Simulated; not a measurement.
## Te2Mo (2H monolayer): converging the G0W0 gap

Aim: see how the G0W0 gap of Te2Mo (2H monolayer) on PBE moves with empty bands and screening cutoff, and what each rung costs.

Program: an electronic-structure code. Level of theory: G0W0 on PBE, plane waves, PAW. Results are calculated unless marked as measured.

### 1. Set-up

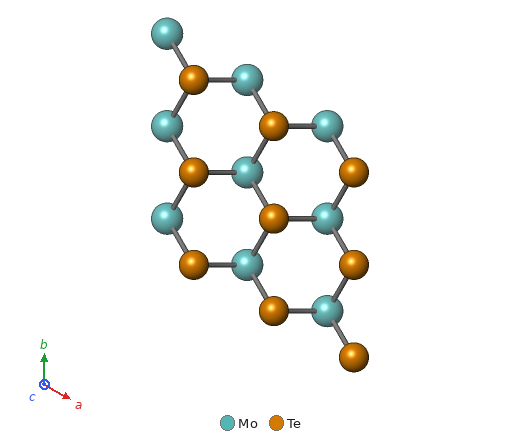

Start, viewed from above; molybdenum teal, tellurium orange. 3×3×1 cells are drawn.

The cell holds 3 atoms: 1 Mo and 2 Te. Its edges and angles: a = 3.555 Å, b = 3.555 Å, c = 30.400 Å, α = 90.0°, β = 90.0°, γ = 120.0°. Vacuum lies along c.

The structure was relaxed with PBE. The runs that relaxed it are not among those shown. Spin-orbit coupling is left out unless a step names it. The default PAW set here is soft_2. Its files were made with PBE. The Coulomb interaction is cut off across the vacuum.

### 2. 143 empty bands, screening to 33 eV

G0W0 replaces the xc potential by the self-energy, built once from these orbitals. Only a window of levels is corrected, while the sums run over the empty bands that the input names.

Input file input.yaml:

```yaml
crystal:
  lattice:
    - [3.5550178363, 0.0, 0.0]
    - [-1.7775089182, 3.0787357571, 0.0]
    - [0.0, 0.0, 30.4]
  atoms:
    - { symbol: Mo, position: [0.3333333333, 0.6666666667, 0.5] }
    - { symbol: Te, position: [0.6666666667, 0.3333333333, 0.5594686411] }
    - { symbol: Te, position: [0.6666666667, 0.3333333333, 0.4405313589] }
  periodic: [true, true, false]
kpoints:
  mp_grid: { grid: [9, 9, 1] }
hamiltonian:
  xc: pbe
scf:
  occupations: { method: fixed }
gw:
  n_empty_bands: 143
  ecut_chi: 33.0
  qp_bands: [v2, c2]
  qp_kpoints: band_edges
  screening: { model: contour_deformation }
```

Started as:

```console
dft run input.yaml --threads 3 --pin off --max-ram 92160MiB --backend cuda --events-out ev --progress --plain --runs-dir out --devices 1 --max-vram 13GiB
```

Numbers of over 12 decimals in the logs are rounded to 6 here.

Output:

```text
GPUs: using 1 of 1 available (devices: 1).
Engine: dft, x86_64-unknown-linux-gnu
Pseudopotentials: kind: paw
Pseudopotential: Mo, paw, valence charge 14, recommended cutoff 420 eV (normal), Mo.paw
Pseudopotential: Te, paw, valence charge 16, recommended cutoff 420 eV (normal), Te.paw
Functional definition: PBE
  parameter kappa = 0.804
  parameter beta = 0.066725
  exchange = pbe_x(kappa = kappa, mu = beta*pi^2/3)
  correlation = pbe_c(beta = beta)
device memory: the entry about to start is reckoned to put 1.9 GiB on a device that reports 52.0 GiB free (of which the cap on the GPU budget leaves the run 13.0 GiB)
GPU FFT provider: cuFFT
GPU libraries: cuBLAS 13.8.2, cuFFT 12.4.0, cuSOLVER 12.3.4
Crystal: 3 atoms, lattice volume = 332.727 Å³
Basis set: ecut = 420 eV, 6407 PW (Γ)
Bands: 28, of which v1, the nominal top of the filled ones, is band 23 counted from 1 (22 counted from 0)
Symmetry: 12 space group operations
Space group: P-6m2 (ITA 187), of the structure as read, at distance tolerance 6.9e-5 Å
k-points: 12 of 81 (time reversal used)
Non-local potential: Mo, projectors of the file, l = 0: 3, l = 1: 2, l = 2: 2, l = 3: 1
Non-local potential: Te, projectors of the file, l = 0: 2, l = 1: 2, l = 2: 2, l = 3: 2
PAW form: soft (Blöchl's): semilocal exchange-correlation on the pseudo side does not see the compensation charge
PAW one-centre angular grid: Mo, 590 points (default); XC on 64 Gauss nodes
PAW one-centre angular grid: Te, 590 points (default); XC on 64 Gauss nodes
Initial density: superposition of atomic densities (neutral atoms: chi_scale 0, normalization atom), corrected by the library's trained network
Initial wavefunctions: pseudopotential atomic-orbital guess
GPU buffer pool allocated for 124416 grid points (all kernels)
GPU transforms: local potential and band sums: pruned to the plane-wave sphere, on 24×24×216
Functional: x = pbe(κ = 0.804, μ = 0.219515), c = pbe(β = 0.066725)
SCF iter   1: F=—  HF=-18916.724237 eV  |F-HF|=—  |Δ(HF+E_count)|=         —  Δρ=2.27e-3  dr2=6.05e-3  ethr=1.77e-3  ⟨swp⟩=7.3  Hψ=1648  notcnv=0  defer=35
preconditioner: auto → Resta (q_TF=auto, 1.962 Å⁻¹)  ε∞=2.4  [insulator: Δε(μ)=1.091 eV  Ē_g=7.182 eV  n_scr=18 (ndim 8)  ℏωp=8.6 eV  f_vac=0.747  ε∞_Penn≈2.4  vacuum switching on, ρ_ref=3.7e-3 e/Å³]
SCF iter   2: F=—  HF=-18916.726907 eV  |F-HF|=—  |Δ(HF+E_count)|=   2.67e-3  Δρ=1.20e-3  dr2=1.67e-3  ethr=1.32e-5  ⟨swp⟩=4.4  Hψ=865  notcnv=0  defer=36
SCF iter   3: F=—  HF=-18916.729791 eV  |F-HF|=—  |Δ(HF+E_count)|=   2.88e-3  Δρ=6.15e-4  dr2=3.64e-3  ethr=3.63e-6  ⟨swp⟩=3.1  Hψ=635  notcnv=0  defer=36
SCF iter   4: F=—  HF=-18916.729418 eV  |F-HF|=—  |Δ(HF+E_count)|=   3.73e-4  Δρ=1.46e-4  dr2=1.33e-4  ethr=3.63e-6  ⟨swp⟩=2.5  Hψ=446  notcnv=0  defer=36
SCF iter   5: F=—  HF=-18916.729431 eV  |F-HF|=—  |Δ(HF+E_count)|=   1.28e-5  Δρ=4.23e-5  dr2=6.32e-6  ethr=2.89e-7  ⟨swp⟩=2.6  Hψ=519  notcnv=0  defer=36
SCF iter   6: F=—  HF=-18916.729436 eV  |F-HF|=—  |Δ(HF+E_count)|=   5.43e-6  Δρ=8.93e-6  dr2=4.47e-7  ethr=1.37e-8  ⟨swp⟩=3.7  Hψ=665  notcnv=0  defer=35
SCF iter   7: F=-18916.729437 eV  HF=-18916.729437 eV  |F-HF|=4.05e-8  |Δ(HF+E_count)|=   4.71e-7  Δρ=2.17e-6  dr2=2.00e-8  ethr=2.17e-10  ⟨swp⟩=18.9  Hψ=2041  notcnv=0
SCF 1 converged in 7 iterations: F = -18916.729437 eV  dr2 = 2.00e-8
  greatest PAW one-centre occupation: 0.998 electrons in one spin orbital (limit 2), on the Mo atom at site 0 (counted from 0), in its partial waves of l = 0
device memory: the entry about to start is reckoned to put 2.0 GiB (of the 2.1 GiB reckoned in all, the device holds 0.2 GiB already) on a device that reports 51.7 GiB free (of which the cap on the GPU budget leaves the run 12.9 GiB)
NSCF: frozen V_eff on 12 k-points, pencils in batches of 32, up to order 112
the band table was solved once the SCF had ended and its energy, with any forces and stress, was formed, with the checks that follow a solve (2189 applications of the Hamiltonian). They found nothing against the state; the energy, forces and stress were not computed again (output.eigenvalues in the input reference)
device memory: the entry about to start is reckoned to put 4.7 GiB on a device that reports 51.8 GiB free (of which the cap on the GPU budget leaves the run 13.0 GiB)
NSCF: frozen V_eff on 12 k-points
G₀W₀ screening: q 1/12
[... further progress lines ...]
device memory: the entry about to start is reckoned to put 0.9 GiB on a device that reports 37.3 GiB free (of which the cap on the GPU budget leaves the run 13.0 GiB)
NSCF: frozen V_eff on 1 k-points
SCF converged after 7 iterations
Free energy (F): -18916.729437 eV
Harris-Foulkes:  -18916.729437 eV  (|F-HF|=4.05e-8)
Internal energy: -18916.729437 eV  (E = F + TS)
E sigma→0 (E₀):  -18916.729437 eV
Fermi energy:    -4.869433 eV
--- Per-component energies (eV) ---
  E_band       = -1360.379390
  E_kinetic    = 802.732231
  E_local      = -104137.968711  (includes V_loc(G=0)·N_el)
  E_nonlocal   = -476.425141
  E_hartree    = 51896.816784
  E_xc         = -431.954624
  E_vxc        = -437.157621  (∫ρ·V_xc dr)
  E_paw        = -12526.920167  (= ΣΔE_a)
  E_vpaw       = -905.180656  (= ΣTr[D̂ρ^β])
  E_aug_tail   = -0.000319  (compensation charges beyond the density's cutoff)
  E_ewald      = 45956.990510
  E_smearing   = -0.000000  (= −TS)
  E_closure    = -0.000000  (closes the sum)
  Σ components = -18916.729437   (vs F -18916.729437, Δ=0.00e0)
--- Band table (eV; the first three rows and the last of 12) ---
  k-point 0: bands = [... 19 lower, -6.5072, -5.7409, -5.7409, -5.3199, -1.8302 (-1.8302°), -1.8302 (-1.8302°), -1.5599, -1.5599, ... 1 higher]
  k-point 1: bands = [... 19 lower, -6.3720, -5.9549, -5.6299, -5.3430, -2.4195, -2.3893, -1.8998, -1.6940, ... 1 higher]
  k-point 2: bands = [... 19 lower, -6.4169, -6.0081, -5.8930, -5.5513, -3.2757, -2.7401, -2.5736, -1.4532, ... 1 higher]
  k-point 11: bands = [... 19 lower, -7.7810, -7.7761, -6.5923, -4.8694, -3.7917, -2.9895, -2.3722, -0.8669, ... 1 higher]
  ° read free of the cell's end (the report's vacuum.weakly_bound_levels)
--- G₀W₀: contour deformation, 7 samples at zero and on the imaginary axis and 3 off it, 81 q-points, 143 empty bands' worth ---
  eigenvalues of the whole cell's RPA ε∞ on this k-mesh (on a slab, of 1 + 4πα/V) = 1.1998, 5.3009, 5.3009; static W/v taken at q = 0 is 0.395999
  bands read: the sum over 166 bands ends inside a degenerate multiplet in 1 slot, whose members it reads at an even weight; the widest, k=0: bands 166 to 167 (counted from 1) at 1/2 each
  gw.qp_kpoints: band_edges: 11 of 12 stored k-points solved, in 1 pass; an edge of the gap read off the rows below is read off those points alone
    valence top: of the k-points left out ik 2 came nearest to being solved in a further pass, in band 23 (counted from 1, as in the quasiparticle table): it holds the edge there only if its correction is more favourable than any solved in that band by at least 0.682 eV; those differ by 0.280 eV
    conduction bottom: of the k-points left out ik 2 came nearest to being solved in a further pass, in band 24 (counted from 1, as in the quasiparticle table): it holds the edge there only if its correction is more favourable than any solved in that band by at least 0.337 eV; those differ by 0.207 eV
  `?` marks the rows in doubt; gw_qp.tsv's column doubts and the gw_qp event give each row's grounds
    ik  band        ε_KS         Σx   Σc(E_QP)       V_xc       Z   E_QP_lin       E_QP  E_QP is
     0    22     -5.7409   -19.6365     1.4098   -18.7537  0.7059    -5.2224    -5.2139  root
     0    23     -5.3199   -17.8392     1.1494   -17.0459  0.6975    -4.9678    -4.9637  root
     0    24     -1.8302   -12.5591    -3.3583   -16.7845  0.6985    -0.9092    -0.9631  root
     0    25     -1.8302   -12.5591    -3.3583   -16.7845  0.6985    -0.9092    -0.9631  root
     1    22     -5.6299   -17.3051     1.5500   -15.9758  0.7209    -5.4109    -5.4093  root
     1    23     -5.3430   -18.0446     1.1557   -17.2672  0.6971    -4.9692    -4.9646  root
     1    24     -2.4195   -12.8186    -3.2702   -16.9878  0.7175    -1.4533    -1.5205  root
     1    25     -2.3893   -12.3108    -3.4299   -16.5456  0.6885    -1.5433    -1.5844  root
     3    22     -5.8114   -17.7229     1.3746   -16.6795  0.6883    -5.4848    -5.4802  root
     3    23     -5.5526   -17.9920     1.5573   -16.7511  0.7084    -5.2397    -5.2362  root
     3    24     -3.3992   -13.6781    -3.4885   -18.0694  0.6962    -2.4348    -2.4964  root
     3    25     -3.1482   -14.3112    -3.2448   -18.4809  0.6983    -2.1488    -2.2233  root
     4    22     -5.6599   -16.7379     1.3016   -15.6472  0.7028    -5.4507    -5.4490  root
     4    23     -5.2327   -16.9286     1.4754   -15.6660  0.7262    -5.0215    -5.0200  root
     4    24     -3.4408   -15.6298    -3.4234   -20.0747  0.6900    -2.3172    -2.4193  root ?
     4    25     -3.1980   -14.6638    -3.8795   -19.5036  0.6813    -2.1436    -2.2377  root
     5    22     -5.5286   -16.3062     1.6641   -14.7153  0.7295    -5.4555    -5.4553  root
     5    23     -5.4444   -18.4386     1.2317   -17.6212  0.6941    -5.0357    -5.0301  root
     5    24     -3.0827   -12.5163    -3.2555   -16.5858  0.7073    -2.2171    -2.2686  root
     5    25     -2.8767   -13.3475    -3.2876   -17.5891  0.7212    -1.8530    -1.9227  root
     6    22     -5.8206   -16.3971     1.8572   -14.5809  0.7228    -5.7796    -5.7795  root
     6    23     -5.4656   -18.8236     1.3579   -17.9072  0.6931    -5.0307    -5.0241  root
     6    24     -3.5299   -13.0075    -3.1390   -16.9931  0.7085    -2.6387    -2.6833  root
     6    25     -3.0528   -14.0788    -3.5126   -18.5075  0.6927    -2.0581    -2.1366  root
     7    22     -6.2737   -17.1357     2.0938   -15.1262  0.7051    -6.1897    -6.1894  root
[...]
7    25     -3.2251   -15.2612    -3.8241   -20.0885  0.6816    -2.1161    -2.2218  root ?
[...]
8    24     -3.4467   -15.6518    -3.5159   -20.1829  0.6863    -2.3307    -2.4314  root ?
     8    25     -3.0526   -14.9414    -3.9240   -19.8345  0.6783    -1.9784    -2.0835  root ?
[...]
9    25     -3.2001   -15.5137    -3.8819   -20.4090  0.6798    -2.0660    -2.1867  root ?
    10    22     -6.4504   -17.6975     2.2254   -15.5961  0.6960    -6.3271    -6.3264  root
    10    23     -5.0589   -18.0327     0.8209   -17.6545  0.6982    -4.6217    -4.6162  root
    10    24     -3.5509   -15.3175    -3.4102   -19.7163  0.6892    -2.4783    -2.5623  root
    10    25     -2.8120   -14.5532    -3.9054   -19.4009  0.6767    -1.7782    -1.8696  root
    11    22     -6.5923   -18.2883     2.3232   -16.1415  0.6860    -6.4177    -6.4159  root
    11    23     -4.8694   -18.2090     0.5943   -18.1071  0.6976    -4.3830    -4.3769  root
    11    24     -3.7917   -15.3738    -3.2104   -19.5768  0.6940    -2.7244    -2.7990  root
    11    25     -2.9895   -12.8799    -3.4006   -17.1910  0.7142    -2.0208    -2.0789  root
```

The job ended after 30 s (1 × NVIDIA H100 80GB HBM3 (shared by 6 runs) with 3 threads of AMD EPYC 7R13 (Zen 3), shared host; peak memory 1.4 GiB; 48 s of CPU time).

In the SCF lines HF is the Harris–Foulkes energy and dr2 the Hartree energy of the density residual, in eV; the loop may stop once dr2 is under the threshold and the program's other checks hold. Hψ counts applications of the Hamiltonian.

Numbers from this step:

- bands summed: 166
- plane waves in the screening matrix: 155
- q-points in the mesh: 81
- G0W0 gap on the mesh: 1.578 eV
- k of the valence top: 0.3333, 0.3333, 0
- k of the conduction bottom: 0.3333, 0.3333, 0
- starting gap on the mesh: 1.078 eV
- Z at the valence top: 0.6976
- Z at the conduction bottom: 0.6940
- least direct G0W0 gap on the computed points: 1.578 eV

The gap on the mesh goes from 1.08 eV to 1.58 eV, a correction of +0.50 eV. Between the two edge states, bare exchange in place of the xc potential would open the gap by 4.30 eV, and correlation takes back 3.80 eV.

### 3. 405 empty bands, screening to 66 eV

Another rung: the empty bands reach about as high as the screening cutoff, so the two stay in balance.

Edit input.yaml of step 2 so:

```diff
@@ -17,4 +17,4 @@
 gw:
-  n_empty_bands: 143
-  ecut_chi: 33.0
+  n_empty_bands: 405
+  ecut_chi: 66.0
   qp_bands: [v2, c2]
```

Output:

```text
GPUs: using 1 of 1 available (devices: 1).
[...]
GPU FFT provider: cuFFT
GPU libraries: cuBLAS 13.8.2, cuFFT 12.4.0, cuSOLVER 12.3.4
Crystal: 3 atoms, lattice volume = 332.727 Å³
Basis set: ecut = 420 eV, 6407 PW (Γ)
Bands: 28, of which v1, the nominal top of the filled ones, is band 23 counted from 1 (22 counted from 0)
Symmetry: 12 space group operations
[...]
k-points: 12 of 81 (time reversal used)
[...]
GPU buffer pool allocated for 124416 grid points (all kernels)
[...]
SCF iter   1: F=—  HF=-18916.724237 eV  |F-HF|=—  |Δ(HF+E_count)|=         —  Δρ=2.27e-3  dr2=6.05e-3  ethr=1.77e-3  ⟨swp⟩=7.3  Hψ=1648  notcnv=0  defer=35
[...]
SCF iter   7: F=-18916.729437 eV  HF=-18916.729437 eV  |F-HF|=4.05e-8  |Δ(HF+E_count)|=   4.71e-7  Δρ=2.17e-6  dr2=2.00e-8  ethr=2.17e-10  ⟨swp⟩=18.9  Hψ=2041  notcnv=0
SCF 1 converged in 7 iterations: F = -18916.729437 eV  dr2 = 2.00e-8
[...]
NSCF: frozen V_eff on 12 k-points, pencils in batches of 32, up to order 112
[...]
NSCF: frozen V_eff on 12 k-points
G₀W₀ screening: q 1/12
[... further progress lines ...]
[...]
SCF converged after 7 iterations
Free energy (F): -18916.729437 eV
[...]
Internal energy: -18916.729437 eV  (E = F + TS)
E sigma→0 (E₀):  -18916.729437 eV
Fermi energy:    -4.869433 eV
[...]
--- Band table (eV; the first three rows and the last of 12) ---
  k-point 0: bands = [... 19 lower, -6.5072, -5.7409, -5.7409, -5.3199, -1.8302 (-1.8302°), -1.8302 (-1.8302°), -1.5599, -1.5599, ... 1 higher]
  k-point 1: bands = [... 19 lower, -6.3720, -5.9549, -5.6299, -5.3430, -2.4195, -2.3893, -1.8998, -1.6940, ... 1 higher]
  k-point 2: bands = [... 19 lower, -6.4169, -6.0081, -5.8930, -5.5513, -3.2757, -2.7401, -2.5736, -1.4532, ... 1 higher]
  k-point 11: bands = [... 19 lower, -7.7810, -7.7761, -6.5923, -4.8694, -3.7917, -2.9895, -2.3722, -0.8669, ... 1 higher]
  ° read free of the cell's end (the report's vacuum.weakly_bound_levels)
[...]
0    22     -5.7409   -19.6365     0.9995   -18.7537  0.6973    -5.6246    -5.6241  root
     0    23     -5.3199   -17.8392     0.8077   -17.0459  0.6889    -5.3054    -5.3054  root
     0    24     -1.8302   -12.5591    -3.7445   -16.7845  0.6893    -1.3322    -1.3492  root
     0    25     -1.8302   -12.5591    -3.7445   -16.7845  0.6893    -1.3322    -1.3492  root
     1    22     -5.6299   -17.3051     1.1779   -15.9758  0.7137    -5.7823    -5.7814  root
     1    23     -5.3430   -18.0446     0.8075   -17.2672  0.6884    -5.3129    -5.3128  root
     1    24     -2.4195   -12.8186    -3.6245   -16.9878  0.7092    -1.8583    -1.8748  root
     1    25     -2.3893   -12.3108    -3.7885   -16.5456  0.6790    -1.9263    -1.9431  root
[...]
11    22     -6.5923   -18.2883     1.9738   -16.1415  0.6802    -6.7673    -6.7653  root
    11    23     -4.8694   -18.2090     0.2237   -18.1071  0.6887    -4.7480    -4.7476  root
    11    24     -3.7917   -15.3738    -3.5609   -19.5768  0.6837    -3.1305    -3.1495  root
    11    25     -2.9895   -12.8799    -3.7189   -17.1910  0.7067    -2.3798    -2.3973  root
```

Elapsed: 74 s, on 1 × NVIDIA H100 80GB HBM3 (shared by 6 runs) with 3 threads; peak memory 2.2 GiB; 2 min of CPU time.

This step gave:

| Property | Result |
| --- | --- |
| bands summed | 428 |
| plane waves in the screening matrix | 419 |
| q-points in the mesh | 81 |
| G0W0 gap on the mesh | 1.598 eV |
| k of the valence top | 0.3333, 0.3333, 0 |
| k of the conduction bottom | 0.3333, 0.3333, 0 |
| starting gap on the mesh | 1.078 eV |
| Z at the valence top | 0.6887 |
| Z at the conduction bottom | 0.6837 |
| least direct G0W0 gap on the computed points | 1.598 eV |

Against the run with 9×9×1 mesh, 143 empty bands, screening to 33 eV, the gap moves by +0.02 eV.

### 4. 871 empty bands, screening to 110 eV

Edit input.yaml of step 3 so:

```diff
@@ -16,5 +16,6 @@
   occupations: { method: fixed }
+  convergence: { dr2_threshold: 1.0e-10 }
 gw:
-  n_empty_bands: 405
-  ecut_chi: 66.0
+  n_empty_bands: 871
+  ecut_chi: 110.0
   qp_bands: [v2, c2]
```

Output:

```text
GPUs: using 1 of 1 available (devices: 1).
[...]
GPU FFT provider: cuFFT
GPU libraries: cuBLAS 13.8.2, cuFFT 12.4.0, cuSOLVER 12.3.4
Crystal: 3 atoms, lattice volume = 332.727 Å³
Basis set: ecut = 420 eV, 6407 PW (Γ)
Bands: 28, of which v1, the nominal top of the filled ones, is band 23 counted from 1 (22 counted from 0)
Symmetry: 12 space group operations
[...]
k-points: 12 of 81 (time reversal used)
[...]
1    25     -2.3891   -12.3107    -3.9939   -16.5455  0.6756    -2.1425    -2.1483  root
[...]
11    22     -6.5921   -18.2883     1.7685   -16.1414  0.6784    -6.9799    -6.9704  root
    11    23     -4.8692   -18.2090     0.0296   -18.1071  0.6845    -4.9417    -4.9415  root
    11    24     -3.7914   -15.3738    -3.7492   -19.5768  0.6783    -3.3293    -3.3376  root
    11    25     -2.9893   -12.8798    -3.8859   -17.1910  0.7043    -2.5560    -2.5640  root
[key lines of the parts left out:]
SCF converged after 9 iterations
Free energy (F): -18916.729437 eV
Fermi energy:    -4.869236 eV
```

Run time: 2.2 min. Hardware: 1 × NVIDIA H100 80GB HBM3 (shared by 6 runs) with 3 threads; peak memory 4.3 GiB; 3.7 min of CPU time.

This step gave:

```
bands summed                                 : 894
plane waves in the screening matrix          : 777
G0W0 gap on the mesh                         : 1.604 eV
k of the valence top                         : 0.3333, 0.3333, 0
k of the conduction bottom                   : 0.3333, 0.3333, 0
starting gap on the mesh                     : 1.078 eV
least direct G0W0 gap on the computed points : 1.604 eV
```

Against the run with 9×9×1 mesh, 405 empty bands, screening to 66 eV, the gap moves by +0.006 eV.

(Continued in part 2 of 2.)

[Paths, hosts, dates, memory and timing lines, banners, echoed tables and standing remarks are left out of the program output.]

[Logs are printed without paths, hosts, clocks, repeated set-up lines and the standing remarks that a program may print on its own settings, such as how far it seeks lower states.]

[Runs of the session that timed out or met a known fault of the program may be left out.]

[Cells called generated may have been cut or substituted from an entry of the Crystallography Open Database or the Materials Project.]

[Hosts, paths, dates, database ids (printed as entryN), source tags and the programs' standing remarks are cut or masked in the printed files.]
